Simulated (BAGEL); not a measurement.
# HF/6-31G(d) (density fitting with qzvpp-jkfit, spherical functions) run of [Si5]2− ([Si5]2-)

Aim: the vertical singlet–triplet gap of [Si5]2− ([Si5]2-) at HF/6-31G* (density fitting with qzvpp-jkfit, spherical functions), from 2 runs. 

The results are computed with BAGEL 1.2.2.

2 further runs of the same task are left out: 2 that didn't finish.

### Step 1. The molecule

[Si5]2−: 5 atoms, total charge -2, spin state singlet. Geometry: relaxed at GFN2-xTB.

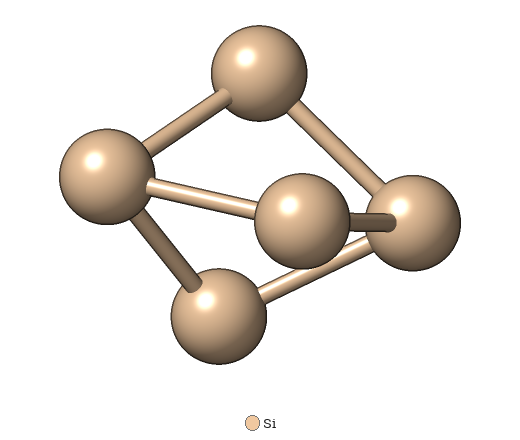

Viewed from a chosen angle; silicon light orange.

### Step 2. A single-point energy at HF/6-31G(d) (density fitting with qzvpp-jkfit, spherical functions)

Contents of job.json:

```json
{ "bagel": [

{
  "title": "molecule",
  "basis": "6-31gs.json",
  "df_basis": "qzvpp-jkfit",
  "angstrom": "true",
  "geometry": [
    { "atom": "Si", "xyz": [   -0.144880,   -1.263480,    1.152230 ] },
    { "atom": "Si", "xyz": [   -1.094170,    0.740080,    0.655340 ] },
    { "atom": "Si", "xyz": [   -0.382610,   -0.927550,   -1.081820 ] },
    { "atom": "Si", "xyz": [    1.425260,    0.182130,    0.413740 ] },
    { "atom": "Si", "xyz": [    0.196390,    1.268810,   -1.139500 ] }
  ]
},
{
  "title": "hf",
  "charge": -2
},
{
  "title": "print",
  "file": "orbitals.molden",
  "orbitals": "true"
}

]}
```

The basis set 6-31G* is read from a file made from the Basis Set Exchange's data (not shown).

The run is started by

```bash
$ BAGEL_NUM_THREADS=1 BAGEL job.json > job.out
```

The log of the run:

```text
* using 1 threads per process

  ===============================================================
  ===============================================================

  *** Geometry ***

  { "atom" : "Si", "xyz" : [     -0.273784,     -2.387631,      2.177399 ] },
  { "atom" : "Si", "xyz" : [     -2.067682,      1.398549,      1.238413 ] },
  { "atom" : "Si", "xyz" : [     -0.723028,     -1.752815,     -2.044344 ] },
  { "atom" : "Si", "xyz" : [      2.693351,      0.344176,      0.781855 ] },
  { "atom" : "Si", "xyz" : [      0.371123,      2.397703,     -2.153343 ] },

  Number of auxiliary basis functions:      640

  Since a DF basis is specified, we compute 2- and 3-index integrals:
    o Being stored without compression. Storage requirement is 0.041 GB

  Number of basis functions:       90
  Number of electrons      :       70

    * METHOD: MOLECULE                             0.44

  *** RHF ***

  === Nuclear Repulsion ===
   425.9273082477

      * DIIS with orbital gradients will be used.

  === RHF iteration (6-31gs.json) ===
      0      -1444.32630502          0.00514387           0.18
      1      -1444.38447839          0.00469521           0.18
      2      -1444.40014665          0.00114168           0.17
      3      -1444.40396643          0.00033431           0.17
      4      -1444.40436146          0.00022160           0.17
      5      -1444.40446895          0.00008717           0.17
      6      -1444.40449411          0.00002866           0.17
      7      -1444.40449691          0.00000810           0.17
      8      -1444.40449720          0.00000421           0.18
      9      -1444.40449727          0.00000103           0.17
     10      -1444.40449727          0.00000058           0.17
     11      -1444.40449727          0.00000028           0.17
     12      -1444.40449727          0.00000011           0.17
     13      -1444.40449727          0.00000004           0.17
     14      -1444.40449727          0.00000002           0.18
     15      -1444.40449727          0.00000001           0.18
    * SCF iteration converged.

    * Permanent dipole moment:
           (   -0.031238,    -0.003081,    -0.007994) a.u.

    * METHOD: HF                                   3.07

    * METHOD: PRINT                                0.01

  ===============================================================
```

It took 3.9 s on 1 thread of Arm Neoverse V2, shared host; peak memory 0.18 GiB.

### Step 3. The triplet, same level

Contents of input.json:

```json
{ "bagel": [

{
  "title": "molecule",
  "basis": "6-31gs.json",
  "df_basis": "qzvpp-jkfit",
  "angstrom": "true",
  "geometry": [
    { "atom": "Si", "xyz": [      -0.144880,      -1.263480,       1.152230 ] },
    { "atom": "Si", "xyz": [      -1.094170,       0.740080,       0.655340 ] },
    { "atom": "Si", "xyz": [      -0.382610,      -0.927550,      -1.081820 ] },
    { "atom": "Si", "xyz": [       1.425260,       0.182130,       0.413740 ] },
    { "atom": "Si", "xyz": [       0.196390,       1.268810,      -1.139500 ] }
  ]
},

{
  "title": "uhf",
  "charge": -2,
  "nopen": 2
},

{
  "title": "print",
  "file": "orbitals.molden",
  "orbitals": "true"
}

]}
```

The basis set 6-31G* is read from a file made from the Basis Set Exchange's data (not shown).

The run is started by

```bash
$ BAGEL_NUM_THREADS=1 BAGEL input.json > input.out
```

The log of the run:

```text
* using 1 threads per process

  ===============================================================
  ===============================================================

  *** Geometry ***

  { "atom" : "Si", "xyz" : [     -0.273784,     -2.387631,      2.177399 ] },
  { "atom" : "Si", "xyz" : [     -2.067682,      1.398549,      1.238413 ] },
  { "atom" : "Si", "xyz" : [     -0.723028,     -1.752815,     -2.044344 ] },
  { "atom" : "Si", "xyz" : [      2.693351,      0.344176,      0.781855 ] },
  { "atom" : "Si", "xyz" : [      0.371123,      2.397703,     -2.153343 ] },

  Number of auxiliary basis functions:      640

  Since a DF basis is specified, we compute 2- and 3-index integrals:
    o Being stored without compression. Storage requirement is 0.041 GB

  Number of basis functions:       90
  Number of electrons      :       70

    * METHOD: MOLECULE                             0.40

  *** Open-shell HF ***

  === Nuclear Repulsion ===
   425.9273082477

      * DIIS with orbital gradients will be used.

  === UHF iteration (6-31gs.json) ===
      0      -1444.23992154          0.00976581           0.30
      1      -1444.29619781          0.00934984           0.30
      2      -1444.30960085          0.00580744           0.29
      3      -1444.31715562          0.00090983           0.29
      4      -1444.31866232          0.00029227           0.30
      5      -1444.31899294          0.00015529           0.30
      6      -1444.31909902          0.00009811           0.31
      7      -1444.31916570          0.00006204           0.31
      8      -1444.31922256          0.00003314           0.31
      9      -1444.31923631          0.00002042           0.32
     10      -1444.31924126          0.00001373           0.31
     11      -1444.31924342          0.00000950           0.31
     12      -1444.31924445          0.00000687           0.31
     13      -1444.31924519          0.00000502           0.32
     14      -1444.31924553          0.00000345           0.31
     15      -1444.31924564          0.00000223           0.30
     16      -1444.31924565          0.00000168           0.32
     17      -1444.31924566          0.00000140           0.31
     18      -1444.31924567          0.00000103           0.31
     19      -1444.31924569          0.00000074           0.31
     20      -1444.31924570          0.00000063           0.30
     21      -1444.31924571          0.00000049           0.28
     22      -1444.31924572          0.00000039           0.29
     23      -1444.31924572          0.00000036           0.29
     24      -1444.31924572          0.00000033           0.28
     25      -1444.31924573          0.00000030           0.29
     26      -1444.31924573          0.00000028           0.30
     27      -1444.31924573          0.00000026           0.29
     28      -1444.31924573          0.00000024           0.30
     29      -1444.31924574          0.00000020           0.29
     30      -1444.31924574          0.00000016           0.29
     31      -1444.31924574          0.00000011           0.29
     32      -1444.31924574          0.00000007           0.30
     33      -1444.31924574          0.00000005           0.29
     34      -1444.31924574          0.00000004           0.28
     35      -1444.31924574          0.00000003           0.29
     36      -1444.31924574          0.00000003           0.30
     37      -1444.31924574          0.00000002           0.29
     38      -1444.31924574          0.00000002           0.30
     39      -1444.31924574          0.00000001           0.29
     40      -1444.31924574          0.00000001           0.30
    * SCF iteration converged.

    * S^2 (UHF) is 2.0921

    * Permanent dipole moment:
           (   -0.193737,    -0.011442,    -0.044244) a.u.

    * METHOD: UHF                                 12.46

    * METHOD: PRINT                                0.01

  ===============================================================
```

Wall time 13 s (1 thread of Arm Neoverse V2, shared host); peak memory 0.18 GiB.

### Step 4. Outcome

At HF/6-31G* (density fitting with qzvpp-jkfit, spherical functions):

| quantity | value |
| --- | --- |
| singlet: total energy | -1444.40450 Eh |
| singlet: HOMO energy | 1.66 eV |
| singlet: LUMO energy | 9.63 eV |
| singlet: HOMO–LUMO gap (to an unbound level, set by the basis) | 7.97 eV |
| triplet: total energy | -1444.31925 Eh |
| triplet: ⟨S²⟩ | 2.092 |
| vertical energy of the triplet above the singlet | 2.320 eV |

What this shows: At this shape the triplet lies 2.32 eV (53 kcal/mol) above the singlet. The HOMO (singlet) lies at positive energy, 1.66 eV: the electron is unbound at this level or held by a compact basis; values depend on the basis.
